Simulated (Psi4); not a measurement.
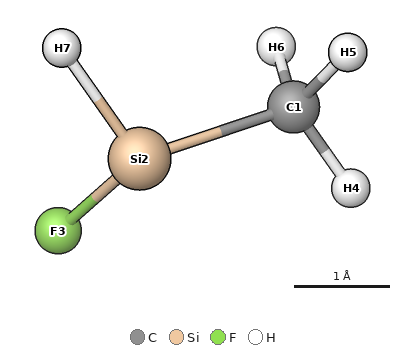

Fig. 1: The structure as given in the input (ball-and-stick view, seen at an oblique angle; atoms are numbered from 1 in the order of the input). Bond lengths as drawn: C–H 1.09 Å, C–Si 1.86 Å, F–Si 1.61 Å and H–Si 1.49 Å.

**Single-point calculation, with input and output: CH₄FSi (part 1 of 2)**

CH₄FSi, multiplicity 2, SMILES C[SiH]F, computed with B3LYP/def2-QZVP, UKS (Psi4 1.11).

The geometry comes from this level: PBE0-D4/def2-TZVP.

What the program printed:
```
Psi4 1.11 release

   => Loading Basis Set <=

    Name: DEF2-QZVP
    Role: ORBITAL
    Keyword: BASIS

         ---------------------------------------------------------
                                   SCF
                              UKS Reference
                        1 Threads,   1525 MiB Core
         ---------------------------------------------------------

  ==> Geometry <==

    Molecular point group: c1
    Full point group: C1

    Geometry (in Angstrom), charge = 0, multiplicity = 2:

       Center              X                  Y                   Z               Mass
    ------------   -----------------  -----------------  -----------------  -----------------
         C           -1.115113827748     1.093461015053    -0.461174546695    12.000000000000
         SI           0.455786172252     0.109861015053    -0.267274546695    27.976926534650
         F            0.179086172252    -1.108838984947     0.746425453305    18.998403162730
         H           -1.906513827748     0.496161015053    -0.917274546695     1.007825032230
         H           -0.931813827748     1.964861015053    -1.094874546695     1.007825032230
         H           -1.462313827748     1.442261015053     0.516425453305     1.007825032230
         H            1.549686172252     0.929961015053     0.335525453305     1.007825032230

  Running in c1 symmetry.

  Rotational constants: A =      0.75453  B =      0.22857  C =      0.18675 [cm^-1]
  Rotational constants: A =  22620.26884  B =   6852.29572  C =   5598.55578 [MHz]
  Nuclear repulsion =  106.882451970993884

  Charge       = 0
  Multiplicity = 2
  Electrons    = 33
  Nalpha       = 17
  Nbeta        = 16

  ==> Algorithm <==

  SCF Algorithm Type is DF.
  DIIS enabled.
  MOM disabled.
  Fractional occupation disabled.
  Guess Type is SAD.
  Energy threshold   = 1.00e-06
  Density threshold  = 1.00e-06
  Integral threshold = 1.00e-12

  ==> Primary Basis <==

  Basis Set: DEF2-QZVP
    Blend: DEF2-QZVP
    Number of shells: 96
    Number of basis functions: 304
    Number of Cartesian functions: 370
    Spherical Harmonics?: true
    Max angular momentum: 4

  ==> DFT Potential <==

   => LibXC <=

    Version 7.1.2

   => Composite Functional: B3LYP <=

    B3LYP Hyb-GGA Exchange-Correlation Functional

    Deriv               =              1
    GGA                 =           TRUE
    Meta                =          FALSE

    Exchange Hybrid     =           TRUE
    MP2 Hybrid          =          FALSE

   => Exchange Functionals <=

    0.0800   Slater exchange
    0.7200         Becke 88

   => Exact (HF) Exchange <=

    0.2000               HF

   => Correlation Functionals <=

    0.1900   Vosko, Wilk & Nusair (VWN5_RPA)
    0.8100   Lee, Yang & Parr

   => LibXC Density Thresholds  <==

    XC_HYB_GGA_XC_B3LYP:  1.00E-15

   => Molecular Quadrature <=

    Radial Scheme          =       TREUTLER
    Pruning Scheme         =           NONE
    Nuclear Scheme         =       TREUTLER

    Blocking Scheme        =         OCTREE
    BS radius alpha        =              1
    Pruning alpha          =              1
    Radial Points          =             99
    Spherical Points       =            590
    Total Points           =         392128
    Total Blocks           =           2810
    Max Points             =            256
    Max Functions          =            293
    Weights Tolerance      =       1.00E-15

   => Loading Basis Set <=

    Name: (DEF2-QZVP AUX)
    Role: JKFIT
    Keyword: DF_BASIS_SCF

  ==> Integral Setup <==

  DFHelper Memory: AOs need 0.251 GiB; user supplied 0.251 GiB.
  SCF_SUBTYPE=INCORE selected. In-core MEM_DF algorithm will be used.
  Using in-core AOs.

  ==> MemDFJK: Density-Fitted J/K Matrices <==

    J tasked:                   Yes
    K tasked:                   Yes
    wK tasked:                   No
    Memory [MiB]:               257
    Algorithm:                 Core
    Schwarz Cutoff:           1E-12
    Mask sparsity (%):       4.7178
    Fitting Condition:        1E-10

   => Auxiliary Basis Set <=

  Basis Set: (DEF2-QZVP AUX)
    Blend: DEF2-UNIVERSAL-JKFIT
    Number of shells: 112
    Number of basis functions: 352
    Number of Cartesian functions: 417
    Spherical Harmonics?: true
    Max angular momentum: 4

  Cached 33.3% of DFT collocation blocks in 0.807 [GiB].

  Minimum eigenvalue in the overlap matrix is 1.1750612796E-04.
  Reciprocal condition number of the overlap matrix is 1.2959745038E-05.
    Using symmetric orthogonalization.

  ==> Pre-Iterations <==

  SCF Guess: Superposition of Atomic Densities via on-the-fly atomic UHF (no occupation information).

   -------------------------
    Irrep   Nso     Nmo
   -------------------------
     A        304     304
   -------------------------
    Total     304     304
   -------------------------

  ==> Iterations <==

                           Total Energy        Delta E     RMS |[F,P]|

   @DF-UKS iter SAD:  -429.35113089020376   -4.29351e+02   0.00000e+00
   @DF-UKS iter   1:  -429.62999666032084   -2.78866e-01   2.99844e-03 DIIS/ADIIS
   @DF-UKS iter   2:  -429.34863521150766    2.81361e-01   3.63352e-03 DIIS/ADIIS
   @DF-UKS iter   3:  -429.97551765548519   -6.26882e-01   4.82527e-04 DIIS/ADIIS
   @DF-UKS iter   4:  -429.98051195134502   -4.99430e-03   2.53679e-04 DIIS/ADIIS
   @DF-UKS iter   5:  -429.98244797658231   -1.93603e-03   7.53286e-05 DIIS
   @DF-UKS iter   6:  -429.98262634588446   -1.78369e-04   7.18309e-06 DIIS
   @DF-UKS iter   7:  -429.98262887818589   -2.53230e-06   2.50167e-06 DIIS
   @DF-UKS iter   8:  -429.98262924606797   -3.67882e-07   5.48766e-07 DIIS
  Energy and wave function converged.

  ==> Post-Iterations <==

   Electrons on quadrature grid:
      Nalpha   =   16.9999997685 ; deviation = -2.315e-07
      Nbeta    =   16.0000000843 ; deviation = 8.426e-08
      Ntotal   =   32.9999998527 ; deviation = -1.473e-07

   @Spin Contamination Metric:   1.464936672E-03
   @S^2 Expected:                7.500000000E-01
   @S^2 Observed:                7.514649367E-01
   @S   Expected:                5.000000000E-01
   @S   Observed:                5.000000000E-01

    Orbital Energies [Eh]
    ---------------------

    Alpha Occupied:

       1A    -66.141070     2A    -24.672025     3A    -10.174141
       4A     -5.303974     5A     -3.665178     6A     -3.662237
       7A     -3.659176     8A     -1.187447     9A     -0.719161
      10A     -0.543364    11A     -0.458369    12A     -0.451121
      13A     -0.435433    14A     -0.422235    15A     -0.412607
      16A     -0.338707    17A     -0.214475

    Alpha Virtual:

      18A      0.000030    19A      0.010388    20A      0.048210
      21A      0.064507    22A      0.065260    23A      0.080337
      24A      0.109432    25A      0.114357    26A      0.124553
      27A      0.131019    28A      0.148689    29A      0.158077
      30A      0.195339    31A      0.225291    32A      0.231695
      33A      0.245498    34A      0.268209    35A      0.297542
      36A      0.304594    37A      0.332509    38A      0.343385
      39A      0.367920    40A      0.427022    41A      0.442965
      42A      0.459423    43A      0.480405    44A      0.501475
      45A      0.531194    46A      0.549326    47A      0.562502
      48A      0.576926    49A      0.591760    50A      0.606014
      51A      0.614730    52A      0.625001    53A      0.642503
      54A      0.650297    55A      0.671353    56A      0.682771
      57A      0.723090    58A      0.739015    59A      0.774248
      60A      0.791032    61A      0.804895    62A      0.810285
      63A      0.822437    64A      0.862945    65A      0.877984
      66A      0.888157    67A      0.915901    68A      0.965309
      69A      1.000617    70A      1.025056    71A      1.041808
      72A      1.065027    73A      1.074111    74A      1.077774
      75A      1.139866    76A      1.156890    77A      1.166019
      78A      1.200612    79A      1.210291    80A      1.252403
      81A      1.298851    82A      1.394899    83A      1.423895
      84A      1.434830    85A      1.520439    86A      1.579277
      87A      1.624629    88A      1.653812    89A      1.696243
      90A      1.713466    91A      1.730590    92A      1.741797
      93A      1.755367    94A      1.777544    95A      1.790805
      96A      1.821698    97A      1.838995    98A      1.849871
      99A      1.869031   100A      1.904814   101A      1.926210
     102A      1.934668   103A      1.981858   104A      2.001910
     105A      2.028474   106A      2.060685   107A      2.062171
     108A      2.096897   109A      2.108029   110A      2.134201
     111A      2.144656   112A      2.148781   113A      2.164533
     114A      2.171337   115A      2.198743   116A      2.213954
     117A      2.242599   118A      2.252442   119A      2.289161
     120A      2.308241   121A      2.363039   122A      2.393466
     123A      2.424409   124A      2.455378   125A      2.484335
     126A      2.515976   127A      2.540907   128A      2.543023
     129A      2.577814   130A      2.586370   131A      2.677343
     132A      2.710651   133A      2.743535   134A      2.756497
     135A      2.818358   136A      2.842384   137A      2.846886
     138A      2.878325   139A      2.893899   140A      2.911398
     141A      2.936050   142A      3.002587   143A      3.047121
     144A      3.061688   145A      3.087733   146A      3.157485
     147A      3.202380   148A      3.253632   149A      3.285529
     150A      3.309026   151A      3.358749   152A      3.376083
     153A      3.407446   154A      3.495934   155A      3.567306
     156A      3.588787   157A      3.640768   158A      3.669868
     159A      3.708406   160A      3.839772   161A      3.848666
     162A      4.097277   163A      4.119062   164A      4.122970
     165A      4.228104   166A      4.232746   167A      4.371020
     168A      4.469973   169A      4.493587   170A      4.547223
     171A      4.686838   172A      4.761199   173A      5.006289
     174A      5.136921   175A      5.166207   176A      5.237565
     177A      5.299964   178A      5.373113   179A      5.377691
     180A      5.430245   181A      5.452493   182A      5.489213
     183A      5.571003   184A      5.648241   185A      5.699236
     186A      5.718357   187A      5.744304   188A      5.766106
     189A      5.828860   190A      5.838106   191A      5.850601
     192A      5.863468   193A      5.891472   194A      5.918829
     195A      5.950163   196A      6.021802   197A      6.035670
     198A      6.054818   199A      6.087083   200A      6.128822
     201A      6.197320   202A      6.217671   203A      6.223544
     204A      6.240217   205A      6.287595   206A      6.334457
     207A      6.345869   208A      6.363892   209A      6.470821
     210A      6.479194   211A      6.491350   212A      6.528699
     213A      6.555158   214A      6.633129   215A      6.691619
     216A      6.722626   217A      6.757340   218A      6.857465
     219A      6.999148   220A      7.001477   221A      7.024461
     222A      7.068284   223A      7.284084   224A      7.336857
     225A      7.353248   226A      7.396713   227A      7.412028
     228A      7.425318   229A      7.618812   230A      7.623758
     231A      7.632344   232A      7.704780   233A      7.710237
     234A      7.723487   235A      7.783430   236A      7.792907
     237A      7.864515   238A      7.900470   239A      8.042879
     240A      8.069697   241A      8.128464   242A      8.260539
     243A      8.262509   244A      8.276445   245A      8.308219
     246A      8.311987   247A      8.321885   248A      8.352834
     249A      8.356154   250A      8.450814   251A      8.570547
     252A      8.587230   253A      8.686247   254A      8.782315
     255A      8.805701   256A      8.849925   257A      8.857214
     258A      8.861591   259A      8.888391   260A      9.224189
     261A      9.633000   262A      9.646161   263A      9.794542
     264A      9.797311   265A      9.831456   266A      9.969085
     267A     10.205209   268A     10.235357   269A     10.472821
     270A     11.356021   271A     11.392371   272A     11.393448
     273A     11.393742   274A     11.396904   275A     11.430123
     276A     11.440174   277A     11.479129   278A     11.508224
     279A     11.647234   280A     11.740828   281A     11.783838
     282A     12.417918   283A     12.543266   284A     13.037675
     285A     14.571010   286A     14.577583   287A     14.703463
     288A     14.729940   289A     14.937307   290A     14.955793
```

The Psi4 run behind this (7 atoms in its input) needed 47 s (wall time) on one thread of Intel Xeon Platinum 8581C (Emerald Rapids). Command: `psi4 calc.inp calc.out -n 1`. The host was shared, so the time is rough.
